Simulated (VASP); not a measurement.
# NiO: structure and properties in VASP, part 4 of 10

Aim: relax NiO, then compute properties on the relaxed cell. The start is a cell from a database of measured crystal structures.

VASP 6.6.1, plane waves and PAW; the level of theory is named at each step.

So far, gap on the k-mesh (eV): step 2 (magnetic order: ferromagnetic) 1.92; step 3 (magnetic order: antiferromagnetic, q = (0, 0, 1/2)) 3.16; step 4 (magnetic order: antiferromagnetic, q = (1/2, 1/2, 0)) 2.04.

**6. Full relaxation (PBE + D3(BJ) + U)**

This step: PBE with D3(BJ), DFT+U (Ni d 5 eV), spin-polarised from an antiferromagnetic start; plane waves and PAW (Ni, O) (VASP 6.6.1).

Properties are meant for the cell that this level of theory prefers, so cell and atoms are relaxed first (ISIF = 3) until forces and stress are small; EDIFFG sets the threshold.

Contents of INCAR:

```
SYSTEM = NiO
PREC = Accurate
ENCUT = 520
EDIFF = 1E-06
NELM = 100
ISMEAR = 0
SIGMA = 0.05
LREAL = .FALSE.
ALGO = Normal
GGA = PE
IVDW = 12
NBANDS = 24
ISPIN = 2
MAGMOM = 1.69 -1.69 0 0
LDAU = .TRUE.
LDAUTYPE = 2
LDAUL = 2 -1
LDAUU = 5 0
LDAUJ = 0 0
LDAUPRINT = 1
LASPH = .TRUE.
LMAXMIX = 4
LORBIT = 11
LWAVE = .FALSE.
LCHARG = .FALSE.
KPAR = 4
IBRION = 2
NSW = 60
ISIF = 3
EDIFFG = -0.01
```

Contents of POSCAR:

```
NiO
1.0
    0.0000000000      2.0859016414      2.0859016414
    2.0859016414      0.0000000000      2.0859016414
    4.1718032828      4.1718032828      0.0000000000
Ni O
2 2
Direct
    0.0000000000      0.0000000000      0.0000000000
    0.0000000000      0.0000000000      0.5000000000
    0.5000000000      0.5000000000      0.2500000000
    0.5000000000      0.5000000000      0.7500000000
```

Contents of KPOINTS:

```
Automatic mesh
0
Gamma
9 9 9
0 0 0
```

PAW data sets: Ni and O (PBE family, release 64).

Run with:

```bash
$ mpirun -np 4 vasp_std
```

Log:

```text
[... set-up lines as in an earlier step ...]
 entering main loop
       N       E                     dE             d eps       ncg     rms          rms(c)
DAV:   1     0.249812216327E+03    0.24981E+03   -0.15340E+04  8368   0.178E+03
DAV:   2     0.335339383033E+01   -0.24646E+03   -0.22345E+03  8744   0.362E+02
DAV:   3    -0.203918884278E+02   -0.23745E+02   -0.22998E+02  9400   0.130E+02
DAV:   4    -0.207946757144E+02   -0.40279E+00   -0.40235E+00  9088   0.173E+01
DAV:   5    -0.208039286889E+02   -0.92530E-02   -0.92527E-02  9832   0.253E+00    0.216E+01
DAV:   6    -0.195409625397E+02    0.12630E+01   -0.20337E+01 11768   0.103E+02    0.230E+01
DAV:   7    -0.205846922886E+02   -0.10437E+01   -0.43966E+00  9792   0.422E+01    0.116E+01
DAV:   8    -0.207677327529E+02   -0.18304E+00   -0.92473E-01 11272   0.183E+01    0.852E+00
DAV:   9    -0.208761752219E+02   -0.10844E+00   -0.14062E-01 10232   0.135E+01    0.145E+00
DAV:  10    -0.208732722669E+02    0.29030E-02   -0.67474E-02 12176   0.504E+00    0.419E-01
DAV:  11    -0.208756185138E+02   -0.23462E-02   -0.21420E-02  8248   0.147E+00    0.133E-01
DAV:  12    -0.208758561082E+02   -0.23759E-03   -0.35453E-04 10904   0.227E-01    0.751E-02
DAV:  13    -0.208759552794E+02   -0.99171E-04   -0.18909E-04 10320   0.402E-01    0.446E-02
DAV:  14    -0.208759710657E+02   -0.15786E-04   -0.66167E-05 10096   0.188E-01    0.117E-02
DAV:  15    -0.208759734527E+02   -0.23870E-05   -0.11144E-05  9264   0.365E-02    0.481E-03
DAV:  16    -0.208759738846E+02   -0.43191E-06   -0.35179E-07  4848   0.160E-02
   1 F= -.21941245E+02 E0= -.21941245E+02  d E =-.219412E+02  mag=    -0.0000
 curvature:   0.00 expect dE= 0.000E+00 dE for cont linesearch  0.000E+00
 trial: gam= 0.00000 g(F)=  0.353E-58 g(S)=  0.198E-02 ort = 0.000E+00 (trialstep = 0.100E+01)
 search vector abs. value=  0.198E-02
 bond charge predicted
       N       E                     dE             d eps       ncg     rms          rms(c)
DAV:   1    -0.208880289846E+02   -0.12056E-01   -0.31982E-01  8200   0.895E+00    0.102E+00
DAV:   2    -0.208717336683E+02    0.16295E-01   -0.52508E-02  8936   0.491E+00    0.766E-01
DAV:   3    -0.208706431146E+02    0.10906E-02   -0.22105E-03  9760   0.725E-01    0.400E-01
DAV:   4    -0.208703330175E+02    0.31010E-03   -0.55239E-04  8984   0.266E-01    0.174E-01
DAV:   5    -0.208701682654E+02    0.16475E-03   -0.68044E-05 14624   0.275E-01    0.654E-02
DAV:   6    -0.208701595933E+02    0.86722E-05   -0.96928E-05  8408   0.212E-01    0.227E-02
DAV:   7    -0.208701609121E+02   -0.13188E-05   -0.15790E-05 11136   0.521E-02    0.114E-02
DAV:   8    -0.208701616031E+02   -0.69105E-06   -0.68945E-07  4600   0.322E-02
   2 F= -.21941441E+02 E0= -.21941441E+02  d E =-.195101E-03  mag=    -0.0000
 trial-energy change:   -0.000195  1 .order   -0.000113   -0.001984    0.001759
 step:   0.5626(harm=  0.5301)  dis= 0.00000  next Energy=   -21.941818 (dE=-0.573E-03)
 bond charge predicted
       N       E                     dE             d eps       ncg     rms          rms(c)
DAV:   1    -0.208765201937E+02   -0.63593E-02   -0.61103E-02  8192   0.392E+00    0.447E-01
DAV:   2    -0.208733999460E+02    0.31202E-02   -0.10091E-02  8896   0.217E+00    0.340E-01
DAV:   3    -0.208731878438E+02    0.21210E-03   -0.41532E-04  9712   0.325E-01    0.176E-01
DAV:   4    -0.208731245701E+02    0.63274E-04   -0.11071E-04  8872   0.111E-01    0.770E-02
DAV:   5    -0.208730914735E+02    0.33097E-04   -0.12682E-05 14240   0.125E-01    0.302E-02
DAV:   6    -0.208730887226E+02    0.27509E-05   -0.19153E-05  8416   0.943E-02    0.981E-03
DAV:   7    -0.208730892559E+02   -0.53334E-06   -0.27485E-06  7192   0.235E-02
   3 F= -.21941792E+02 E0= -.21941792E+02  d E =-.547054E-03  mag=    -0.0000
 curvature:  -0.26 expect dE=-0.823E-05 dE for cont linesearch -0.321E-05
 trial: gam= 0.00000 g(F)=  0.163E-58 g(S)=  0.312E-04 ort =-0.155E-03 (trialstep = 0.913E+00)
 search vector abs. value=  0.312E-04
 reached required accuracy - stopping structural energy minimisation
```

It took 43 s on 4 MPI ranks of Intel Xeon 6975P-C (Granite Rapids), shared host; peak memory 1.1 GiB; 2.8 min of CPU time.

OUTCAR, selected parts (step 6):

```text
   NELECT =      32.0000    total number of electrons

 Edisp (eV)   -1.07128

atom =   1  type =  1  l = 2

 onsite density matrix

spin component  1

  0.9802 -0.0000 -0.0000 -0.0000 -0.0000
 -0.0000  0.9802 -0.0000  0.0000  0.0000
 -0.0000 -0.0000  1.0244 -0.0000 -0.0000
 -0.0000  0.0000 -0.0000  0.9802 -0.0000
 -0.0000  0.0000 -0.0000 -0.0000  1.0244

spin component  2

  0.9778 -0.0000  0.0002 -0.0000  0.0000
 -0.0000  0.9778  0.0001  0.0000 -0.0002
  0.0002  0.0001  0.1776  0.0001 -0.0000
 -0.0000  0.0000  0.0001  0.9778  0.0002
  0.0000 -0.0002 -0.0000  0.0002  0.1776

 occupancies and eigenvectors

  o =  0.1776  v =  0.0000  0.0000  0.0000  0.0000  0.0000  0.0003  0.0001 -1.0000  0.0001 -0.0002      0.0000  0.0000  0.0000  0.0000  0.0000  0.0000  0.0000  0.0000  0.0000  0.0000
  o =  0.1776  v =  0.0000  0.0000  0.0000  0.0000  0.0000  0.0000  0.0002 -0.0002 -0.0002  1.0000      0.0000  0.0000  0.0000  0.0000  0.0000  0.0000  0.0000  0.0000  0.0000  0.0000
  o =  0.9778  v =  0.0000  0.0000  0.0000  0.0000  0.0000 -0.5497  0.2480 -0.0002 -0.7977 -0.0002      0.0000  0.0000  0.0000  0.0000  0.0000  0.0000  0.0000  0.0000  0.0000  0.0000
  o =  0.9778  v =  0.0000  0.0000  0.0000  0.0000  0.0000 -0.6037 -0.7779 -0.0002  0.1742  0.0002      0.0000  0.0000  0.0000  0.0000  0.0000  0.0000  0.0000  0.0000  0.0000  0.0000
  o =  0.9778  v =  0.0000  0.0000  0.0000  0.0000  0.0000 -0.5774  0.5774  0.0000  0.5774 -0.0000      0.0000  0.0000  0.0000  0.0000  0.0000  0.0000  0.0000  0.0000  0.0000  0.0000
  o =  0.9802  v = -0.1347  0.6301 -0.0002 -0.7648 -0.0013  0.0000  0.0000  0.0000  0.0000  0.0000      0.0000  0.0000  0.0000  0.0000  0.0000  0.0000  0.0000  0.0000  0.0000  0.0000
  o =  0.9802  v =  0.8053  0.5193  0.0013  0.2860 -0.0002  0.0000  0.0000  0.0000  0.0000  0.0000      0.0000  0.0000  0.0000  0.0000  0.0000  0.0000  0.0000  0.0000  0.0000  0.0000
  o =  0.9802  v = -0.5774  0.5774 -0.0000  0.5774 -0.0000  0.0000  0.0000  0.0000  0.0000  0.0000      0.0000  0.0000  0.0000  0.0000  0.0000  0.0000  0.0000  0.0000  0.0000  0.0000
  o =  1.0244  v =  0.0000  0.0010 -0.0000 -0.0010  1.0000  0.0000  0.0000  0.0000  0.0000  0.0000      0.0000  0.0000  0.0000  0.0000  0.0000  0.0000  0.0000  0.0000  0.0000  0.0000
  o =  1.0244  v =  0.0011  0.0006 -1.0000  0.0006 -0.0000  0.0000  0.0000  0.0000  0.0000  0.0000      0.0000  0.0000  0.0000  0.0000  0.0000  0.0000  0.0000  0.0000  0.0000  0.0000

atom =   2  type =  1  l = 2

 onsite density matrix

spin component  1

  0.9778 -0.0000  0.0002 -0.0000 -0.0000
 -0.0000  0.9778  0.0001  0.0000 -0.0002
  0.0002  0.0001  0.1776  0.0001 -0.0000
 -0.0000  0.0000  0.0001  0.9778  0.0002
 -0.0000 -0.0002 -0.0000  0.0002  0.1776

spin component  2

 occupancies and eigenvectors

  o =  0.1776  v =  0.0003  0.0001 -1.0000  0.0001 -0.0019  0.0000  0.0000  0.0000  0.0000  0.0000      0.0000  0.0000  0.0000  0.0000  0.0000  0.0000  0.0000  0.0000  0.0000  0.0000
  o =  0.1776  v =  0.0000  0.0002 -0.0019 -0.0002  1.0000  0.0000  0.0000  0.0000  0.0000  0.0000      0.0000  0.0000  0.0000  0.0000  0.0000  0.0000  0.0000  0.0000  0.0000  0.0000
  o =  0.9778  v =  0.5940 -0.1881  0.0002  0.7821  0.0002  0.0000  0.0000  0.0000  0.0000  0.0000      0.0000  0.0000  0.0000  0.0000  0.0000  0.0000  0.0000  0.0000  0.0000  0.0000
  o =  0.9778  v =  0.5602  0.7945  0.0002 -0.2344 -0.0002  0.0000  0.0000  0.0000  0.0000  0.0000      0.0000  0.0000  0.0000  0.0000  0.0000  0.0000  0.0000  0.0000  0.0000  0.0000
  o =  0.9778  v =  0.5774 -0.5774 -0.0000 -0.5774  0.0000  0.0000  0.0000  0.0000  0.0000  0.0000      0.0000  0.0000  0.0000  0.0000  0.0000  0.0000  0.0000  0.0000  0.0000  0.0000
  o =  0.9802  v =  0.0000  0.0000  0.0000  0.0000  0.0000 -0.2603  0.5401 -0.0004 -0.8004 -0.0013      0.0000  0.0000  0.0000  0.0000  0.0000  0.0000  0.0000  0.0000  0.0000  0.0000
  o =  0.9802  v =  0.0000  0.0000  0.0000  0.0000  0.0000  0.7739  0.6123  0.0013  0.1616 -0.0004      0.0000  0.0000  0.0000  0.0000  0.0000  0.0000  0.0000  0.0000  0.0000  0.0000
  o =  0.9802  v =  0.0000  0.0000  0.0000  0.0000  0.0000 -0.5774  0.5774 -0.0000  0.5774 -0.0000      0.0000  0.0000  0.0000  0.0000  0.0000  0.0000  0.0000  0.0000  0.0000  0.0000
  o =  1.0244  v =  0.0000  0.0000  0.0000  0.0000  0.0000  0.0000  0.0010 -0.0000 -0.0010  1.0000      0.0000  0.0000  0.0000  0.0000  0.0000  0.0000  0.0000  0.0000  0.0000  0.0000
  o =  1.0244  v =  0.0000  0.0000  0.0000  0.0000  0.0000  0.0011  0.0006 -1.0000  0.0006 -0.0000      0.0000  0.0000  0.0000  0.0000  0.0000  0.0000  0.0000  0.0000  0.0000  0.0000

 E-fermi :   6.7712

 spin component 1
 k-point     1 :       0.0000    0.0000    0.0000
  band No.  band energies     occupation
    ...
     12       5.5089      1.00000
     13       5.5089      1.00000
     14       5.5166      1.00000
     15       5.6949      1.00000
     16       5.6950      1.00000
     17       9.8590      0.00000
     18      10.4336      0.00000
     19      10.4342      0.00000
     20      13.7694      0.00000
     21      18.3650      0.00000
    ...

 k-point     2 :       0.1111    0.0000    0.0000
  band No.  band energies     occupation
    ...
     12       4.9929      1.00000
     13       5.0468      1.00000
     14       5.1099      1.00000
     15       6.0395      1.00000
     16       6.1426      1.00000
     17      10.2655      0.00000
     18      10.3387      0.00000
     19      10.7183      0.00000
     20      14.5046      0.00000
     21      18.1937      0.00000
    ...

 Edisp (eV)   -1.06870

  Total       0.02121     0.02121     0.02121    -0.01436     0.01436     0.01436
  in kB       0.94049     0.94049     0.94049    -0.63681     0.63681     0.63681
  external pressure =        0.94 kB  Pullay stress =        0.00 kB

 POSITION                                       TOTAL-FORCE (eV/Angst)
 -----------------------------------------------------------------------------------
      0.00000      0.00000      0.00000        -0.000000     -0.000000     -0.000000
      2.08231      2.08231      0.00062        -0.000000     -0.000000     -0.000000
      2.08262      2.08262      2.08324        -0.000000      0.000000      0.000000
      4.16492      4.16492      2.08385         0.000000      0.000000     -0.000000
 -----------------------------------------------------------------------------------
    total drift:                                0.000000     -0.000000     -0.000000

  FREE ENERGIE OF THE ION-ELECTRON SYSTEM (eV)
  ---------------------------------------------------
  free  energy   TOTEN  =       -21.9417924728 eV

  energy  without entropy=      -21.9417924728  energy(sigma->0) =      -21.94179247

 reached required accuracy - stopping structural energy minimisation

 magnetization (x)
# of ion       s       p       d       tot
------------------------------------------
    1       -0.004  -0.008   1.699   1.688
    2        0.004   0.008  -1.699  -1.688
    3        0.000   0.000   0.000   0.000
    4        0.000   0.000   0.000   0.000
--------------------------------------------------
tot          0.000   0.000  -0.000  -0.000

[... 7 parts as in an earlier step ...]

[... 10 further parts left out ...]
```

CONTCAR:

```
NiO
   1.00000000000000
     0.0000000000000000    2.0829255300253067    2.0829255300253067
     2.0829255300253067    0.0000000000000000    2.0829255300253067
     4.1646130827711811    4.1646130827711811    0.0012379772794329
  Ni              O
     2     2
Direct
     0.0000000000000000    0.0000000000000000    0.0000000000000000
     0.0000000000000000    0.0000000000000000    0.5000000000000000
     0.5000000000000000    0.5000000000000000    0.2500000000000000
     0.5000000000000000    0.5000000000000000    0.7500000000000000
```

The magnetic order is the lowest of the few collinear ones that converged above; longer or canted patterns were not tried. The cell is doubled for it, so bands and modes from the zone boundary of the chemical cell fold onto Γ and the labels are those of the larger cell. The run keeps the 12 symmetry operations of its start, so it cannot find a distortion of lower symmetry.

Relaxation path:

| step | energy less that of the first step (eV) | largest force (eV/Å) | pressure (GPa) | volume (Å³) |
| --- | --- | --- | --- | --- |
| 1 | 0.0000 | 0.0000 | -1.02 | 36.30 |
| 2 | -0.0002 | 0.0000 | 0.94 | 36.00 |
| 3 | -0.0005 | 0.0000 | 0.09 | 36.13 |

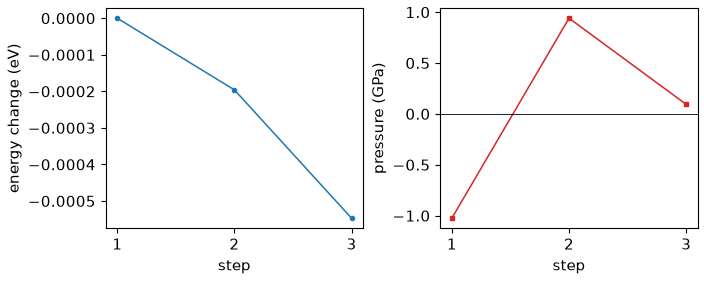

Energy and pressure along the relaxation.

| cell as run | before | after | change |
| --- | --- | --- | --- |
| a (Å) | 2.950 | 2.946 | -0.1 % |
| b (Å) | 2.950 | 2.946 | -0.1 % |
| c (Å) | 5.900 | 5.890 | -0.2 % |
| volume (Å³/atom) | 9.08 | 9.03 | -0.5 % |

Final coordinates:

```cif
data_structure
_symmetry_space_group_name_H-M 'P 1'
_symmetry_Int_Tables_number 1
_cell_length_a 2.9457
_cell_length_b 2.9457
_cell_length_c 5.8897
_cell_angle_alpha 59.990
_cell_angle_beta 59.990
_cell_angle_gamma 60.000
_cell_volume 36.13
loop_
_atom_site_label
_atom_site_type_symbol
_atom_site_fract_x
_atom_site_fract_y
_atom_site_fract_z
_atom_site_occupancy
Ni1 Ni 0.00000 0.00000 0.00000 1
Ni2 Ni 0.00000 0.00000 0.50000 1
O3 O 0.50000 0.50000 0.25000 1
O4 O 0.50000 0.50000 0.75000 1
```

This step gave:

```
irreducible k-points            : 85
symmetry operations             : 12
free energy (TOTEN)             : -21.94 eV
Fermi energy                    : 6.771 eV
pressure                        : 0.09405 GPa
valence top at k                : 0, 0, 0.4444
conduction bottom at k          : 0.2222, 0.2222, 0
least direct gap at k           : -0.1111, 0, 0.3333
SCF cycles over all ionic steps : 31
gap on the k-mesh               : 3.168 eV
least direct gap on the k-mesh  : 3.590 eV
```

Spin moment in the PAW sphere by atom:

| atom | spin moment in the PAW sphere (μB) |
| --- | --- |
| Ni1 | 1.69 |
| Ni2 | -1.69 |
| O3 | 0.00 |
| O4 | 0.00 |

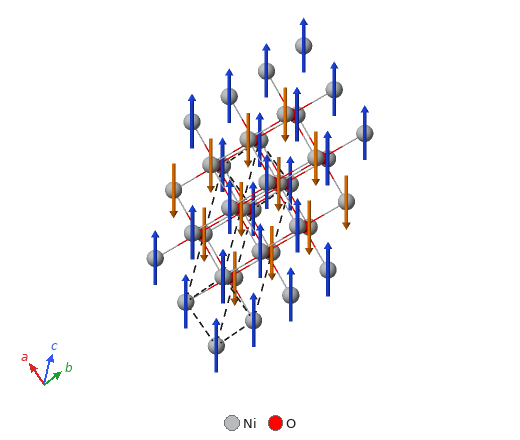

Spin moment in the PAW sphere as arrows, the longest 1.69 μB. Up and down stand for the sign. Arrows give size and sign along the axis of quantisation, drawn up and down the page. The two directions have two colours. Bonds to atoms that aren't drawn are left out. 2×3×1 cells are drawn. Some periodic images of atoms are drawn too.

It ends with forces that vanish by symmetry and a pressure of 0.09 GPa.

(Continued in part 5 of 10.)

[Lines on the potential files, build, host, timing and source positions are cut from VASP's logs without a mark.]

[Logs are printed without paths, hosts, clocks, repeated set-up lines and the standing remarks that a program may print on its own settings, such as how far it seeks lower states.]

[Hosts, paths, dates, database ids (printed as entryN), source tags and the programs' standing remarks are cut or masked in the printed files.]

[A measured line is paired with the nearest computed mode of its activity, which favours agreement.]

[In band tables of VASP the shares of atoms and orbitals are scaled to a sum of 1 inside the atoms' spheres.]
